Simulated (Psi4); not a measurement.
# doublet C2H3I+ at 5 levels

Aim: a comparison of 5 runs (UHF/STO-3G, UHF/3-21G, UBLYP/def2-SVP, UHSE06/def2-SVP, UPBE/def2-SVP) of doublet C2H3I+. 

Program for the calculation: Psi4 1.11.

**1. The structure to begin with**

C2H3I+ has 6 atoms, charge +1, and is taken as a doublet. As SMILES of the parent species, `C=CI`. The shape is that of a PBE0-D4/def2-TZVP optimisation. That shape belongs to the parent species and isn't relaxed for this state.

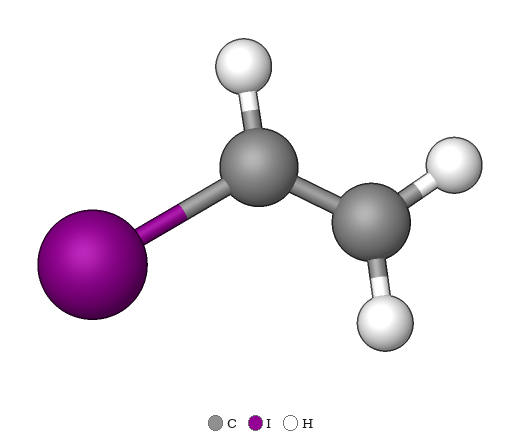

The structure, seen from a chosen angle (carbon grey, iodine purple, hydrogen white).

**2. Energy and forces at UHF/STO-3G (run 1)**

Input file c2h3i.xyz:

```xyz
6
C2H3I
C     -0.622970     0.068690    -0.457440
C      0.372870     0.151340     0.404440
I      1.844550    -1.301740     0.608640
H     -0.748780    -0.771200    -1.129510
H     -1.355590     0.868170    -0.507340
H      0.509920     0.984730     1.081200
```

Input file c2h3i_ase.py:

```python
import numpy as np
from ase.calculators.psi4 import Psi4
from ase.io import read

a = read('c2h3i.xyz')
calc = Psi4(atoms=a, method='scf', basis='STO-3G', memory='2200MB', num_threads=1, charge=1, multiplicity=2, label='c2h3i', reference='uhf')
calc.psi4.set_options({'puream': True, 'e_convergence': 1e-09, 'd_convergence': 1e-08, 'scf_type': 'pk', 'maxiter': 100})
a.calc = calc

forces = a.get_forces()
print(f'energy: {a.get_potential_energy():.6f} eV')
print('forces / eV A^-1')
print(np.round(forces, 5))
```

Command:

```
python c2h3i_ase.py
```

c2h3i.dat:

```text
[...]
  Running in c1 symmetry.
[...]
  Nuclear repulsion =  191.426561964455630
[...]
  Multiplicity = 2
[...]
  Nalpha       = 34
  Nbeta        = 33
[...]
    Number of basis functions: 40
[...]
   @UHF iter   1: -6926.75050404328522   -2.22300e+00   1.05841e-02 DIIS/ADIIS
[...]
   @UHF iter  20: -6926.94978822393932   -9.09495e-13   1.36798e-09 DIIS
[...]
   @S^2 Observed:                9.542830305E-01
[...]
  @UHF Final Energy: -6926.94978822393932
   => Energetics <=
    Nuclear Repulsion Energy =            191.4265619644556295
    One-Electron Energy =               -9901.1743685108576756
    Two-Electron Energy =                2782.7980183224626671
    Total Energy =                      -6926.9497882239393221
  UHF NO Occupations:
  HONO-2 :   32  A 1.9948892
  HONO-1 :   33  A 1.9008765
[...]
 Multipole Moments:
 ------------------------------------------------------------------------------------
     Multipole            Electronic (a.u.)      Nuclear  (a.u.)        Total (a.u.)
 ------------------------------------------------------------------------------------
 L = 1.  Multiply by 2.5417464519 to convert [e a0] to [Debye]
 Dipole X            :         11.7902918          -12.6749578           -0.8846660
 Dipole Y            :         -8.2757083            8.9568378            0.6811295
 Dipole Z            :          3.9209504           -4.1742874           -0.2533371
 Magnitude           :                                                    1.1448804
[...]
  -Total Gradient:
     Atom            X                  Y                   Z
    ------   -----------------  -----------------  -----------------
       1        0.030269202429     0.008150686629     0.030022519455
       2       -0.039243364371    -0.003701738451    -0.034267256332
       3        0.003081660419    -0.001244154274     0.001649919845
       4        0.003467269178     0.001847125577     0.004060165341
       5        0.002686907242    -0.002273697838     0.000632718531
       6       -0.000261674886    -0.002778221158    -0.002098066842
[...]
```

The script printed:

```text
energy: -188491.904659 eV
forces / eV A^-1
[[-1.5565  -0.41913 -1.54382]
 [ 2.01797  0.19035  1.76209]
 [-0.15847  0.06398 -0.08484]
 [-0.17829 -0.09498 -0.20878]
 [-0.13817  0.11692 -0.03254]
 [ 0.01346  0.14286  0.10789]]
```

Wall time 3.3 s (1 thread of Intel Xeon 6975P-C (Granite Rapids), shared host); peak memory 0.2 GiB.

**3. A single-point energy at UHF/3-21G (run 2)**

Input file run_ase.py:

```python
import numpy as np
from ase.calculators.psi4 import Psi4
from ase import Atoms

mol = Atoms(['C', 'C', 'I', 'H', 'H', 'H'], positions=[
    [-0.622970, 0.068690, -0.457440],
    [0.372870, 0.151340, 0.404440],
    [1.844550, -1.301740, 0.608640],
    [-0.748780, -0.771200, -1.129510],
    [-1.355590, 0.868170, -0.507340],
    [0.509920, 0.984730, 1.081200],
])
calc = Psi4(atoms=mol, method='scf', basis='3-21G', memory='2200MB', num_threads=1, charge=1, multiplicity=2, label='psi4-calc', reference='uhf')
calc.psi4.set_options({'puream': True, 'e_convergence': 1e-09, 'd_convergence': 1e-08, 'scf_type': 'pk', 'maxiter': 100})
mol.calc = calc

print(f'energy: {mol.get_potential_energy():.6f} eV')
```

Command:

```
python run_ase.py
```

psi4-calc.dat:

```text
[...]
  Running in c1 symmetry.
[...]
  Nuclear repulsion =  191.426561964455630
[...]
  Multiplicity = 2
[...]
  Nalpha       = 34
  Nbeta        = 33
[...]
    Number of basis functions: 55
[...]
   @UHF iter   1: -6963.96714304232955   -1.32857e+00   4.40220e-03 DIIS/ADIIS
[...]
   @UHF iter  17: -6964.01397913323854   -1.90994e-11   8.69647e-09 DIIS
[...]
   @S^2 Observed:                8.494095436E-01
[...]
    Orbital Energies [Eh]
    ---------------------
    Alpha Occupied:
       1A   -1170.309790     2A   -180.350534     3A   -168.594828
       4A   -168.592626     5A   -168.591456     6A    -38.119828
       7A    -33.013498     8A    -33.009433     9A    -33.005328
      10A    -24.462930    11A    -24.462542    12A    -24.458651
      13A    -24.457315    14A    -24.456462    15A    -11.455669
      16A    -11.426788    17A     -7.549457    18A     -5.684582
      19A     -5.675759    20A     -5.663919    21A     -2.725648
      22A     -2.724597    23A     -2.712258    24A     -2.707862
      25A     -2.705241    26A     -1.307099    27A     -1.155348
      28A     -0.988200    29A     -0.870103    30A     -0.818125
      31A     -0.709604    32A     -0.696775    33A     -0.635383
      34A     -0.617466
[...]
  @UHF Final Energy: -6964.01397913323854
   => Energetics <=
    Nuclear Repulsion Energy =            191.4265619644556295
    One-Electron Energy =               -9942.3787271139590302
    Two-Electron Energy =                2786.9381860162648081
    Total Energy =                      -6964.0139791332385357
  UHF NO Occupations:
  HONO-2 :   32  A 1.9969516
  HONO-1 :   33  A 1.9536039
[...]
 Multipole Moments:
 ------------------------------------------------------------------------------------
     Multipole            Electronic (a.u.)      Nuclear  (a.u.)        Total (a.u.)
 ------------------------------------------------------------------------------------
 L = 1.  Multiply by 2.5417464519 to convert [e a0] to [Debye]
 Dipole X            :         11.6445256          -12.6749578           -1.0304322
 Dipole Y            :         -8.2859556            8.9568378            0.6708823
 Dipole Z            :          3.7960637           -4.1742874           -0.3782237
 Magnitude           :                                                    1.2864395
[...]
```

The script printed:

```text
energy: -189500.472665 eV
```

Wall time 2.3 s (1 thread of Intel Xeon 6975P-C (Granite Rapids), shared host); peak memory 0.21 GiB.

Runs 3 to 4 aren't shown in full; the table further down has their settings and results.

**4. A single-point energy at UPBE/def2-SVP (core potential) (run 5)**

Input file job.dat:

```
memory 2200 MB

molecule geom {
  1 2
  C     -0.622970     0.068690    -0.457440
  C      0.372870     0.151340     0.404440
  I      1.844550    -1.301740     0.608640
  H     -0.748780    -0.771200    -1.129510
  H     -1.355590     0.868170    -0.507340
  H      0.509920     0.984730     1.081200
  symmetry c1
}

set {
  basis def2-SVP
  reference uks
  puream true
  e_convergence 1e-09
  d_convergence 1e-08
  scf_type pk
  dft_radial_points 99
  dft_spherical_points 590
  maxiter 100
}

e_tot, wfn = energy("pbe", return_wfn=True)
```

Command:

```
psi4 -i job.dat -o job.out -n 1
```

job.out:

```text
[...]
    !!!  WARNING: ECP capability is in beta. Please check occupations closely.  !!!
[...]
  Running in c1 symmetry.
[...]
  Nuclear repulsion =  105.312840774692205
[...]
  Multiplicity = 2
[...]
  Nalpha       = 20
  Nbeta        = 19
[...]
    Number of basis functions: 69
[...]
   @UKS iter   1:  -374.96403409517387   -2.39063e+00   8.59334e-03 ADIIS/DIIS
[...]
   @UKS iter  14:  -375.17007951519003   -3.46745e-12   6.58787e-09 DIIS
[...]
   @S^2 Observed:                7.533704140E-01
[...]
    Orbital Energies [Eh]
    ---------------------
    Alpha Occupied:
       1A    -10.189845     2A    -10.165278     3A     -6.884356
       4A     -4.951144     5A     -4.950040     6A     -4.933654
       7A     -2.093239     8A     -2.092596     9A     -2.079408
      10A     -2.078488    11A     -2.074462    12A     -0.974101
      13A     -0.894718    14A     -0.745551    15A     -0.660167
      16A     -0.627462    17A     -0.548309    18A     -0.547455
      19A     -0.483138    20A     -0.475655
    Alpha Virtual:
      21A     -0.287652    22A     -0.287373    23A     -0.128674
      24A     -0.105006    25A     -0.036205    26A      0.007590
[...]
  @UKS Final Energy:  -375.17007951519003
   => Energetics <=
    Nuclear Repulsion Energy =            105.3128407746922051
    One-Electron Energy =                -820.9426708532687371
    Two-Electron Energy =                 374.1863012812270313
    DFT Exchange-Correlation Energy =     -33.7265507178404746
    Empirical Dispersion Energy =           0.0000000000000000
    VV10 Nonlocal Energy =                  0.0000000000000000
    Total Energy =                       -375.1700795151900252
[...]
 Multipole Moments:
 ------------------------------------------------------------------------------------
     Multipole            Electronic (a.u.)      Nuclear  (a.u.)        Total (a.u.)
 ------------------------------------------------------------------------------------
 L = 1.  Multiply by 2.5417464519 to convert [e a0] to [Debye]
 Dipole X            :         30.0615380          -31.3934741           -1.3319361
 Dipole Y            :        -21.4401745           22.3313832            0.8912087
 Dipole Z            :          9.7666221          -10.2392173           -0.4725952
 Magnitude           :                                                    1.6708240
[...]
```

Run time: 15 s. Hardware: 1 thread of Intel Xeon 6975P-C (Granite Rapids), shared host; peak memory 0.84 GiB.

**5. All runs side by side**

| run | level | task | core potential | energy (Eh) | HOMO energy (eV) | LUMO energy (eV) | ⟨S²⟩ | wall time |
| --- | --- | --- | --- | --- | --- | --- | --- | --- |
| 1 | UHF/STO-3G | gradient | none | -6926.949788 | -15.58 | -6.35 | 0.954 | 3.3 s |
| 2 | UHF/3-21G | energy | none | -6964.013979 | -16.62 | -7.80 | 0.849 | 2.3 s |
| 3 | UBLYP/def2-SVP (core potential) | gradient | def2 | -375.199998 | -12.53 | -12.11 | 0.753 | 17 s |
| 4 | UHSE06/def2-SVP (core potential) | energy | def2 | -375.205538 | -13.55 | -11.85 | 0.760 | 44 s |
| 5 | UPBE/def2-SVP (core potential) | energy | def2 | -375.170080 | -12.72 | -12.25 | 0.753 | 15 s |

**6. Summary of results**

| quantity | value |
| --- | --- |
| run 5: total energy | -375.17008 Eh |
| run 5: HOMO energy (highest over α and β) | -12.72 eV |
| run 5: LUMO energy (lowest over α and β) | -12.25 eV |
| run 5: ⟨S²⟩ | 0.753 |

Totals of different functionals can't be ranked against each other. Some runs of one species differ in core potentials or relativity; totals across that change don't compare. In run 1 the basis is minimal, so the values are rough. In runs 1, 2 relativity is left out where basis or elements ask for it. Spin contamination of the reference: run 1 ⟨S²⟩ = 0.95. All runs together took 82 s, the longest 44 s.
